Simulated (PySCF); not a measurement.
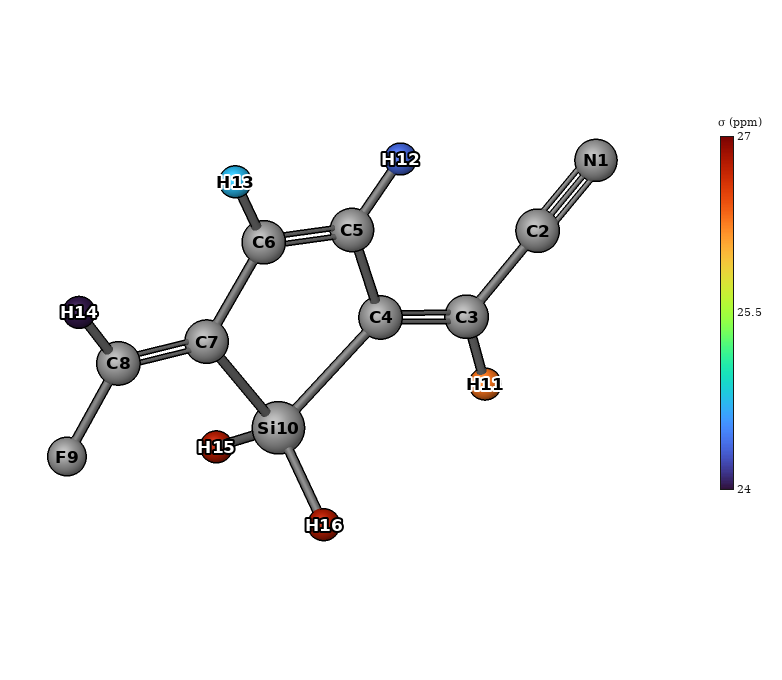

Atoms are coloured by their isotropic NMR shieldings (H only, the others grey). The geometry was computed by an optimisation with GFN2-xTB. No frequency run is at hand to confirm it as a minimum. Properties computed with GIAO PBE0/pcSseg-1 NMR shielding, non-relativistic, gas phase (PySCF 2.14.0).

Give the isotropic NMR shieldings of the H atoms atom by atom.

```json
{"atom": "H11", "σ (ppm)": "26.29"}
{"atom": "H12", "σ (ppm)": "24.37"}
{"atom": "H13", "σ (ppm)": "24.74"}
{"atom": "H14", "σ (ppm)": "24.03"}
{"atom": "H15", "σ (ppm)": "26.77"}
{"atom": "H16", "σ (ppm)": "26.77"}
```

The geometry is semi-empirical. Around Si such bond lengths and angles can be off by a tenth of an ångström or more and by several degrees, and values that hang on the shape move with them.

The PBE0/pcSseg-1 NMR shielding run behind this (16 atoms in its input) needed 94 s of wall time on one thread of Arm Neoverse N1, with a peak memory of 0.92 GiB. The host was shared, so the time is rough.
